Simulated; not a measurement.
Geometry relaxation of TiAl (part 1 of 3)

System: TiAl (20 atoms in the cell).
Method: DFT PBE, scalar-relativistic, plane waves, PAW, no spin polarisation.

The structure was built on a prototype by a generator; it need not be a known phase. It belongs to a series of runs on one base structure; here: elements placed on the bcc lattice with unlike neighbours.

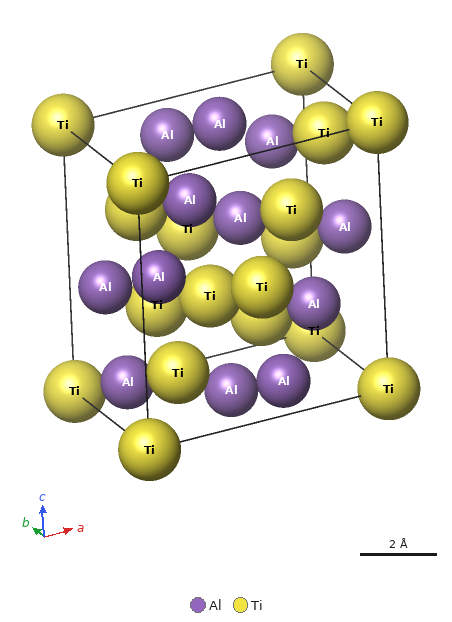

*The structure as given in the input (spheres-only view of the cell of the calculation, set on other vectors, seen slightly off an axis). An atom can appear more than once, as a periodic image.*

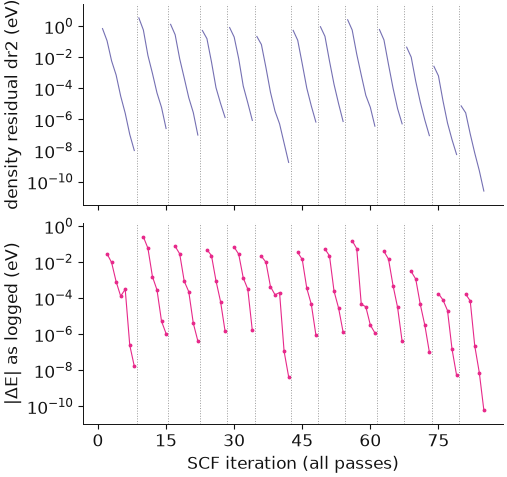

*Convergence of the self-consistent field: density residual dr2 and size of the energy change against the SCF iteration. The dotted lines part the SCF passes of the relaxation: geometry steps, rejected trials and re-solves on a re-selected basis.*

The 13 passes take 6 to 8 iterations each, 85 in all.

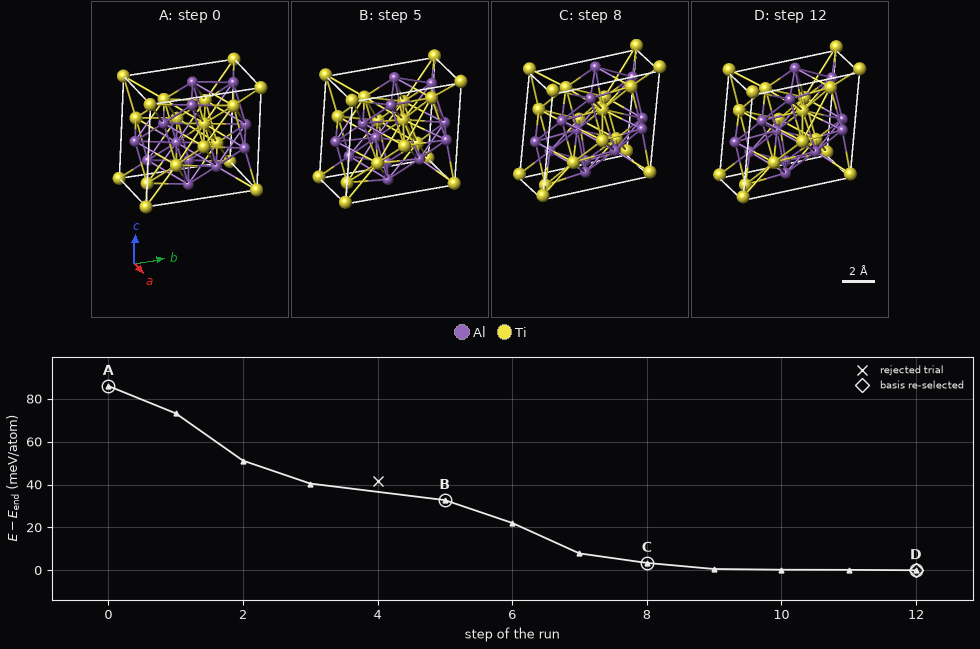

*Frames of the relaxation (ball-and-stick view of the cell of the calculation, seen slightly off an axis) above the curves, on which the letters mark them (the first geometry is step 0 here and step 1 in the log).*

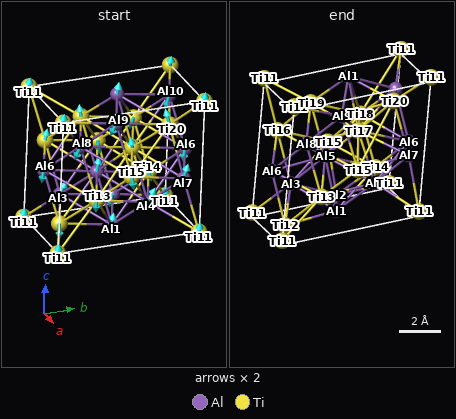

*Before (left) and after (right) the relaxation, at one scale (ball-and-stick view of the cell of the calculation, seen slightly off an axis). The teal arrows give the displacements (without the part carried along by the change of the cell), magnified 2 times.*

Over 11 geometry steps the energy falls by 85.8 meV per atom. The largest force component goes from 0.61 to 0.0081 eV/Å. The pressure goes from −3.29 to 0.06 GPa. The line search rejected the trial step at point 4 (counted from 0) and went back. Al4 moves most relative to the cell: 0.48 Å. By element the largest moves are Al 0.48 Å, Ti 0.44 Å. The drawn cell changes as follows: a 7.054 → 6.871 Å (−2.6 %), b 7.054 → 6.905 Å (−2.1 %), c 7.054 → 7.371 Å (+4.5 %), α 80.9° → 75.7°, β 80.9° → 75.5°, γ 80.9° → 82.7°; the volume changes by −3.5 %. Distances before and after: Al7–Ti12 3.195 → 3.935 Å, Al5–Ti12 3.216 → 3.951 Å, Al6–Ti20 3.232 → 3.948 Å, Al8–Ti11 3.256 → 3.902 Å. The space group stays P1 (No. 1). A last SCF at the same geometry on a re-selected plane-wave basis shifts the energy by −0.2 meV per atom. (Atoms are counted from 1 in the order of the input.)

These pictures come from the run below.

The input:
```yaml
crystal:
  lattice:
    - [-4.8546489, 4.8546489, -1.6182163]
    - [-4.8546489, -1.6182163, 4.8546489]
    - [1.6182163, 4.8546489, 4.8546489]
  atoms:
    - { symbol: Al, position: [0.5014487468, 0.5014497614, 0.998657775] }
    - { symbol: Al, position: [0.1007371347, 0.6001384322, 0.1054954231] }
    - { symbol: Al, position: [0.2031114014, 0.1985416715, 0.1994729212] }
    - { symbol: Al, position: [0.7033116359, 0.6995040536, 0.1961958924] }
    - { symbol: Al, position: [0.403612203, 0.4036104099, 0.3957860351] }
    - { symbol: Al, position: [0.4964179013, 0.0020927899, 0.4996580731] }
    - { symbol: Al, position: [0.8987102218, 0.8989504231, 0.3967172215] }
    - { symbol: Al, position: [0.6979313314, 0.2041788774, 0.6989359859] }
    - { symbol: Al, position: [0.8988957029, 0.4024810062, 0.8995853186] }
    - { symbol: Al, position: [0.4002910428, 0.8987502613, 0.9008186781] }
    - { symbol: Ti, position: [0.9985703257, 0.9981377324, 0.0002244509] }
    - { symbol: Ti, position: [0.6026865991, 0.101149316, 0.1021435057] }
    - { symbol: Ti, position: [0.8026208072, 0.3087861311, 0.2996238884] }
    - { symbol: Ti, position: [0.2978994347, 0.7997971507, 0.2968533287] }
    - { symbol: Ti, position: [0.9975279212, 0.5025834914, 0.5037439322] }
    - { symbol: Ti, position: [0.103914953, 0.1020709767, 0.6017680574] }
    - { symbol: Ti, position: [0.5966320639, 0.5994150047, 0.6023757659] }
    - { symbol: Ti, position: [0.1974534568, 0.7023316179, 0.7014727158] }
    - { symbol: Ti, position: [0.2968561127, 0.3014243008, 0.8053881164] }
    - { symbol: Ti, position: [0.7987993467, 0.8072027962, 0.7981119078] }
  symmetry: { detect: false }
basis:
  ecutwfc: 420
kpoints:
  mp_grid: { grid: [2, 2, 2], shift: [0.5, 0.5, 0.5] }
hamiltonian:
  xc: pbe
scf:
  occupations: { method: gaussian, width: 0.1 }
  lower_state_search: "off"
output:
  forces: true
  stress: true
  eigenvalues: true
relax:
  adjacent_minimum: "off"
  f_tol: 0.04
  max_steps: 50
  cell: { stress_tol: 0.3 }
```

Run as:
```bash
dft run input.yaml --threads 4 --pin off --max-ram 9216MiB --backend cpu --events-out ev --progress --plain --runs-dir out
```

What the program printed:
```
Engine: dft, x86_64-unknown-linux-gnu
Pseudopotentials: kind: paw
Pseudopotential: Al, paw, valence charge 3, recommended cutoff 420 eV (normal), Al.paw
Pseudopotential: Ti, paw, valence charge 12, recommended cutoff 420 eV (normal), Ti.paw
Functional definition: PBE
  parameter kappa = 0.804
  parameter beta = 0.06672455060314922
  exchange = pbe_x(kappa = kappa, mu = beta*pi^2/3)
  correlation = pbe_c(beta = beta)
Crystal: 20 atoms, lattice volume = 339.000 Å³
Basis set: ecut = 420 eV, 6645 PW (Γ), exchange–correlation on 96×96×96 points (8 copies of the dense FFT grid, shifted against one another)
Bands: 95, of which v1, the nominal top of the filled ones, is band 75 counted from 1 (74 counted from 0)
Symmetry: 1 space group operations
k-points: 4 of 8 (time reversal used)
Non-local potential: Al, projectors of the file, l = 0: 2, l = 1: 2, l = 2: 1
Non-local potential: Ti, projectors of the file, l = 0: 3, l = 1: 2, l = 2: 3, l = 3: 1
PAW form: soft (Blöchl's): semilocal exchange-correlation on the pseudo side does not see the compensation charge
PAW one-centre angular grid: Al, 110 points (default); XC on 64 Gauss nodes
PAW one-centre angular grid: Ti, 590 points (default); XC on 64 Gauss nodes
Initial density: superposition of atomic densities (neutral atoms: chi_scale 0, normalization atom), corrected by the library's trained network
Initial wavefunctions: pseudopotential atomic-orbital guess
Functional: x = pbe(κ = 0.804, μ = 0.2195149727645171), c = pbe(β = 0.06672455060314922)
SCF iter   1: F=—  HF=-30376.695471 eV  |F-HF|=—  |Δ(HF+E_count)|=         —  Δρ=8.95e-3  dr2=6.99e-1  ethr=1.77e-3  ⟨swp⟩=6.0  Hψ=1653  notcnv=0
preconditioner: auto → Kerker (q_TF=auto, 2.382 Å⁻¹)  [metal: Δε(μ)=0.053 eV  Ē_g=3.712 eV  σ=0.100 eV  W_gap=0.29  n_scr=86 (ndim 8)  ℏωp=16.9 eV  f_vac=0.000  D(μ)=19.73/eV (n_scr^D=202)]
SCF iter   2: F=—  HF=-30376.666603 eV  |F-HF|=—  |Δ(HF+E_count)|=   2.89e-2  Δρ=3.83e-3  dr2=1.15e-1  ethr=4.66e-4  ⟨swp⟩=1.0  Hψ=440  notcnv=0
SCF iter   3: F=—  HF=-30376.657071 eV  |F-HF|=—  |Δ(HF+E_count)|=   9.53e-3  Δρ=9.84e-4  dr2=5.86e-3  ethr=7.68e-5  ⟨swp⟩=2.0  Hψ=406  notcnv=0
SCF iter   4: F=—  HF=-30376.656245 eV  |F-HF|=—  |Δ(HF+E_count)|=   8.26e-4  Δρ=3.46e-4  dr2=7.21e-4  ethr=3.90e-6  ⟨swp⟩=2.0  Hψ=460  notcnv=0
SCF iter   5: F=—  HF=-30376.656116 eV  |F-HF|=—  |Δ(HF+E_count)|=   1.29e-4  Δρ=7.96e-5  dr2=3.19e-5  ethr=4.80e-7  ⟨swp⟩=2.0  Hψ=478  notcnv=0
SCF iter   6: F=—  HF=-30376.656427 eV  |F-HF|=—  |Δ(HF+E_count)|=   3.11e-4  Δρ=2.65e-5  dr2=2.54e-6  ethr=2.13e-8  ⟨swp⟩=2.0  Hψ=521  notcnv=0
SCF iter   7: F=—  HF=-30376.656426 eV  |F-HF|=—  |Δ(HF+E_count)|=   2.46e-7  Δρ=5.64e-6  dr2=1.10e-7  ethr=1.69e-9  ⟨swp⟩=2.0  Hψ=480  notcnv=0
SCF iter   8: F=-30376.656426 eV  HF=-30376.656426 eV  |F-HF|=7.26e-9  |Δ(HF+E_count)|=   1.66e-8  Δρ=1.53e-6  dr2=1.01e-8  ethr=6.67e-11  ⟨swp⟩=10.5  Hψ=1365  notcnv=0
SCF 1 converged in 8 iterations: F = -30376.656426 eV  dr2 = 1.01e-8
  greatest PAW one-centre occupation: 0.999 electrons in one spin orbital (limit 2), on the Ti atom at site 17 (counted from 0), in its partial waves of l = 0
relax step   1: F+E_penalty+E_count = -30376.65642637 eV  Δ(F+E_penalty+E_count) = +0.000e0 eV  max|allowed force component| = 6.102e-1 eV/Å  Δτ_max = 0.0000 Å  P = -3.288 GPa  Ω = 339.000 Å³  (8 SCF iters, dr2 threshold 1.00e-7 eV, accepted)
Crystal: 20 atoms, lattice volume = 315.713 Å³
Basis set: ecut = 420 eV, 6185 PW (Γ), exchange–correlation on 96×96×96 points (8 copies of the dense FFT grid, shifted against one another)
Initial density: handed on by an earlier stage of this run
Initial wavefunctions: those handed on with the density
iter 1 solved again at ethr=2.27e-3 eV; its pass at ethr=3.10e-3 eV (dr2=3.41e0 eV) is discarded
SCF iter   1: F=—  HF=-30377.223445 eV  |F-HF|=—  |Δ(HF+E_count)|=         —  Δρ=1.88e-2  dr2=3.42e0  ethr=2.27e-3  ⟨swp⟩=1.0  Hψ=2015  notcnv=0
preconditioner: auto → Resta (q_TF=auto, 2.410 Å⁻¹)  ε∞=20.6  [insulator: Δε(μ)=0.122 eV  Ē_g=3.947 eV  σ=0.100 eV  W_gap=0.61  n_scr=80 (ndim 8)  ℏωp=17.5 eV  f_vac=0.000  D(μ)=14.56/eV (n_scr^D=130)  ε∞_Penn≈20.6]
SCF iter   2: F=—  HF=-30376.971714 eV  |F-HF|=—  |Δ(HF+E_count)|=   2.52e-1  Δρ=7.81e-3  dr2=5.68e-1  ethr=2.27e-3  ⟨swp⟩=2.0  Hψ=443  notcnv=0
SCF iter   3: F=—  HF=-30376.912458 eV  |F-HF|=—  |Δ(HF+E_count)|=   5.93e-2  Δρ=1.75e-3  dr2=1.32e-2  ethr=3.78e-4  ⟨swp⟩=2.5  Hψ=616  notcnv=0  defer=1
SCF iter   4: F=—  HF=-30376.910896 eV  |F-HF|=—  |Δ(HF+E_count)|=   1.56e-3  Δρ=4.40e-4  dr2=9.17e-4  ethr=8.78e-6  ⟨swp⟩=2.0  Hψ=492  notcnv=0  defer=1
SCF iter   5: F=—  HF=-30376.911182 eV  |F-HF|=—  |Δ(HF+E_count)|=   2.86e-4  Δρ=1.13e-4  dr2=5.12e-5  ethr=6.11e-7  ⟨swp⟩=2.2  Hψ=528  notcnv=0  defer=1
SCF iter   6: F=—  HF=-30376.911177 eV  |F-HF|=—  |Δ(HF+E_count)|=   5.21e-6  Δρ=3.99e-5  dr2=5.97e-6  ethr=3.41e-8  ⟨swp⟩=2.0  Hψ=478  notcnv=0  defer=1
SCF iter   7: F=-30376.911176 eV  HF=-30376.911176 eV  |F-HF|=1.84e-7  |Δ(HF+E_count)|=   1.08e-6  Δρ=7.03e-6  dr2=2.64e-7  ethr=1.33e-9  ⟨swp⟩=10.0  Hψ=1642  notcnv=0
SCF 2 converged in 7 iterations: F = -30376.911176 eV  dr2 = 2.64e-7
[... from here on the iterations of each SCF are left out, up to the last one ...]
relax step   2: F+E_penalty+E_count = -30376.91117591 eV  Δ(F+E_penalty+E_count) = -2.547e-1 eV  max|allowed force component| = 6.503e-1 eV/Å  Δτ_max = 0.1846 Å  P = +5.042 GPa  Ω = 315.713 Å³  energy of the carried Pulay correction = +6.053e-3 eV  (7 SCF iters, dr2 threshold 2.00e-6 eV, accepted)
Crystal: 20 atoms, lattice volume = 330.308 Å³
Basis set: ecut = 420 eV, 6405 PW (Γ), exchange–correlation on 96×96×96 points (8 copies of the dense FFT grid, shifted against one another)
preconditioner: auto → Kerker (q_TF=auto, 2.392 Å⁻¹)  [metal: Δε(μ)=0.061 eV  Ē_g=3.787 eV  σ=0.100 eV  W_gap=0.33  n_scr=82 (ndim 8)  ℏωp=17.1 eV  f_vac=0.000  D(μ)=18.86/eV (n_scr^D=196)]
SCF 3 converged in 7 iterations: F = -30377.352783 eV  dr2 = 1.00e-7
relax step   3: F+E_penalty+E_count = -30377.35278296 eV  Δ(F+E_penalty+E_count) = -4.416e-1 eV  max|allowed force component| = 1.664e-1 eV/Å  Δτ_max = 0.0771 Å  P = -0.657 GPa  Ω = 330.308 Å³  energy of the carried Pulay correction = +2.210e-3 eV  (7 SCF iters, dr2 threshold 2.00e-6 eV, accepted)
Crystal: 20 atoms, lattice volume = 329.488 Å³
Basis set: ecut = 420 eV, 6387 PW (Γ), exchange–correlation on 96×96×96 points (8 copies of the dense FFT grid, shifted against one another)
preconditioner: auto → Kerker (q_TF=auto, 2.393 Å⁻¹)  [metal: Δε(μ)=0.038 eV  Ē_g=3.817 eV  σ=0.100 eV  W_gap=0.21  n_scr=82 (ndim 8)  ℏωp=17.1 eV  f_vac=0.000  D(μ)=18.25/eV (n_scr^D=190)]
SCF 4 converged in 6 iterations: F = -30377.566976 eV  dr2 = 1.34e-6
relax step   4: F+E_penalty+E_count = -30377.56697636 eV  Δ(F+E_penalty+E_count) = -2.142e-1 eV  max|allowed force component| = 2.368e-1 eV/Å  Δτ_max = 0.2000 Å  P = -0.210 GPa  Ω = 329.488 Å³  energy of the carried Pulay correction = +2.421e-3 eV  (6 SCF iters, dr2 threshold 2.00e-6 eV, accepted)
Crystal: 20 atoms, lattice volume = 328.642 Å³
Basis set: ecut = 420 eV, 6425 PW (Γ), exchange–correlation on 96×96×96 points (8 copies of the dense FFT grid, shifted against one another)
preconditioner: auto → Kerker (q_TF=auto, 2.394 Å⁻¹)  [metal: Δε(μ)=0.053 eV  Ē_g=3.845 eV  σ=0.100 eV  W_gap=0.28  n_scr=82 (ndim 8)  ℏωp=17.1 eV  f_vac=0.000  D(μ)=17.93/eV (n_scr^D=186)]
SCF 5 converged in 6 iterations: F = -30377.546716 eV  dr2 = 8.75e-7
relax step   5: F+E_penalty+E_count = -30377.54671587 eV  Δ(F+E_penalty+E_count) = +2.026e-2 eV  max|allowed force component| = 5.259e-1 eV/Å  Δτ_max = 0.1966 Å  P = +0.521 GPa  Ω = 328.642 Å³  energy of the carried Pulay correction = +2.640e-3 eV  (6 SCF iters, dr2 threshold 2.00e-6 eV, rejected (line search))
Crystal: 20 atoms, lattice volume = 328.482 Å³
Basis set: ecut = 420 eV, 6419 PW (Γ), exchange–correlation on 96×96×96 points (8 copies of the dense FFT grid, shifted against one another)
preconditioner: auto → Kerker (q_TF=auto, 2.394 Å⁻¹)  [metal: Δε(μ)=0.007 eV  Ē_g=3.825 eV  σ=0.100 eV  W_gap=0.04  n_scr=84 (ndim 8)  ℏωp=17.1 eV  f_vac=0.000  D(μ)=18.60/eV (n_scr^D=194)]
SCF 6 converged in 8 iterations: F = -30377.721477 eV  dr2 = 1.74e-9
relax step   6: F+E_penalty+E_count = -30377.72147682 eV  Δ(F+E_penalty+E_count) = -1.545e-1 eV  max|allowed force component| = 2.346e-1 eV/Å  Δτ_max = 0.0983 Å  P = +0.120 GPa  Ω = 328.482 Å³  energy of the carried Pulay correction = +2.682e-3 eV  (8 SCF iters, accepted)
Crystal: 20 atoms, lattice volume = 327.492 Å³
Basis set: ecut = 420 eV, 6427 PW (Γ), exchange–correlation on 96×96×96 points (8 copies of the dense FFT grid, shifted against one another)
preconditioner: auto → Kerker (q_TF=auto, 2.395 Å⁻¹)  [metal: Δε(μ)=0.047 eV  Ē_g=3.848 eV  σ=0.100 eV  W_gap=0.26  n_scr=78 (ndim 8)  ℏωp=17.2 eV  f_vac=0.000  D(μ)=17.78/eV (n_scr^D=182)]
SCF 7 converged in 6 iterations: F = -30377.934186 eV  dr2 = 6.85e-7
relax step   7: F+E_penalty+E_count = -30377.93418570 eV  Δ(F+E_penalty+E_count) = -2.127e-1 eV  max|allowed force component| = 4.240e-1 eV/Å  Δτ_max = 0.1000 Å  P = +0.367 GPa  Ω = 327.492 Å³  energy of the carried Pulay correction = +2.938e-3 eV  (6 SCF iters, dr2 threshold 2.00e-6 eV, accepted)
Crystal: 20 atoms, lattice volume = 326.592 Å³
Basis set: ecut = 420 eV, 6417 PW (Γ), exchange–correlation on 96×96×96 points (8 copies of the dense FFT grid, shifted against one another)
preconditioner: auto → Kerker (q_TF=auto, 2.396 Å⁻¹)  [metal: Δε(μ)=0.058 eV  Ē_g=3.867 eV  σ=0.100 eV  W_gap=0.32  n_scr=78 (ndim 8)  ℏωp=17.2 eV  f_vac=0.000  D(μ)=18.61/eV (n_scr^D=184)]
SCF 8 converged in 6 iterations: F = -30378.218909 eV  dr2 = 7.47e-7
relax step   8: F+E_penalty+E_count = -30378.21890852 eV  Δ(F+E_penalty+E_count) = -2.847e-1 eV  max|allowed force component| = 3.622e-1 eV/Å  Δτ_max = 0.1457 Å  P = +0.465 GPa  Ω = 326.592 Å³  energy of the carried Pulay correction = +3.172e-3 eV  (6 SCF iters, dr2 threshold 2.00e-6 eV, accepted)
Crystal: 20 atoms, lattice volume = 326.767 Å³
Basis set: ecut = 420 eV, 6393 PW (Γ), exchange–correlation on 96×96×96 points (8 copies of the dense FFT grid, shifted against one another)
preconditioner: auto → Kerker (q_TF=auto, 2.396 Å⁻¹)  [metal: Δε(μ)=0.010 eV  Ē_g=3.868 eV  σ=0.100 eV  W_gap=0.05  n_scr=78 (ndim 8)  ℏωp=17.2 eV  f_vac=0.000  D(μ)=21.42/eV (n_scr^D=224)]
SCF 9 converged in 7 iterations: F = -30378.307557 eV  dr2 = 3.72e-7
relax step   9: F+E_penalty+E_count = -30378.30755654 eV  Δ(F+E_penalty+E_count) = -8.865e-2 eV  max|allowed force component| = 3.925e-1 eV/Å  Δτ_max = 0.1781 Å  P = +0.220 GPa  Ω = 326.767 Å³  energy of the carried Pulay correction = +3.127e-3 eV  (7 SCF iters, dr2 threshold 2.00e-6 eV, accepted)
Crystal: 20 atoms, lattice volume = 328.187 Å³
Basis set: ecut = 420 eV, 6413 PW (Γ), exchange–correlation on 96×96×96 points (8 copies of the dense FFT grid, shifted against one another)
preconditioner: auto → Kerker (q_TF=auto, 2.395 Å⁻¹)  [metal: Δε(μ)=0.023 eV  Ē_g=3.860 eV  σ=0.100 eV  W_gap=0.13  n_scr=78 (ndim 8)  ℏωp=17.1 eV  f_vac=0.000  D(μ)=18.18/eV (n_scr^D=182)]
SCF 10 converged in 6 iterations: F = -30378.364362 eV  dr2 = 5.24e-7
relax step  10: F+E_penalty+E_count = -30378.36436171 eV  Δ(F+E_penalty+E_count) = -5.681e-2 eV  max|allowed force component| = 1.491e-1 eV/Å  Δτ_max = 0.0962 Å  P = -0.270 GPa  Ω = 328.187 Å³  energy of the carried Pulay correction = +2.758e-3 eV  (6 SCF iters, dr2 threshold 2.00e-6 eV, accepted)
```

Run time: the PBE cell relaxation behind this (20 atoms in its input) took 67 s (wall time) on 4 threads of AMD EPYC 7R43 (Zen 3), with a peak memory of 0.9 GiB. The host was shared, and the program was a development build.
